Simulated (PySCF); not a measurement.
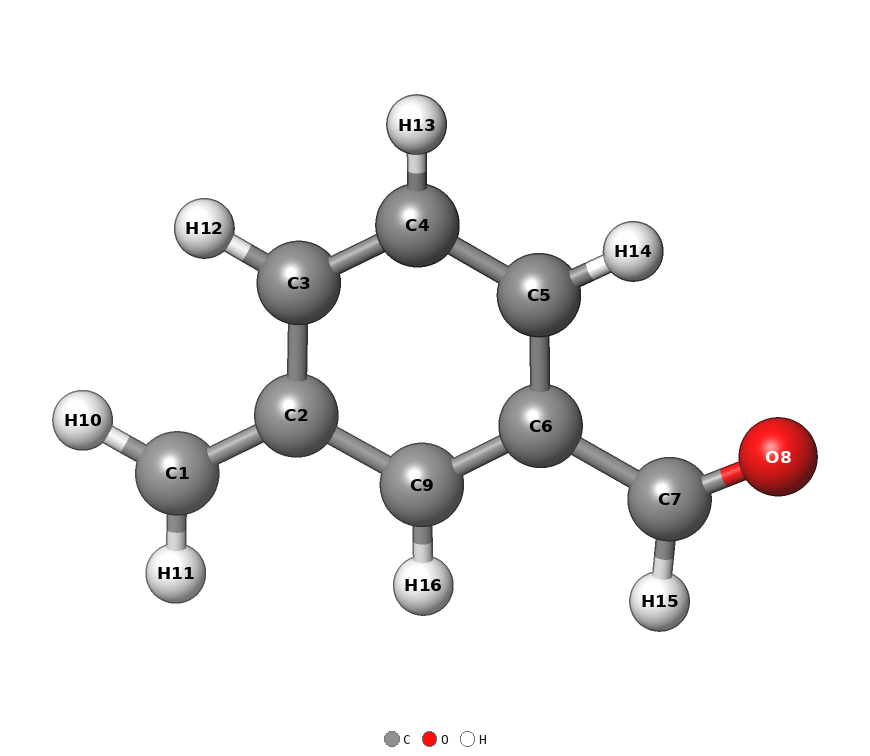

The species is neutral and a spin doublet. Computed geometry: GFN2-xTB optimisation. No frequency run is at hand to confirm it as a minimum. Level of theory: UKS B3LYP, pcH-1 on C H O, non-relativistic (PySCF 2.14.0). Fermi-contact and spin-dipolar terms alone, no spin-orbit part.

Which nucleus has the largest dipolar (anisotropic) hyperfine coupling?

Answer. 13C at C1: principal values −58.0, −56.9, 114.8 MHz.

List the isotropic and dipolar parts for the nuclei with the largest dipolar parts, one of each equivalent set.

```csv
atom,isotope,a_iso (MHz),dipolar part (MHz)
C1,13C,59.7,"−58.0, −56.9, 114.8"
C5,13C,26.4,"−23.8, −22.0, 45.8"
C3,13C,25.6,"−20.4, −20.2, 40.6"
C9,13C,24.0,"−19.0, −18.8, 37.8"
H11,1H,−45.6,"−26.9, −1.0, 27.9"
H10,1H,−45.6,"−26.8, −1.0, 27.8"
C2,13C,−42.2,"−21.2, 8.4, 12.8"
C4,13C,−22.5,"−16.5, 7.3, 9.2"
```

Timing: the PySCF run behind this (16 atoms in its input) needed 2.2 min (wall time) on one thread of Intel Xeon Platinum 8375C, with a peak memory of 0.98 GiB. The host was shared with other jobs, which can slow a run.
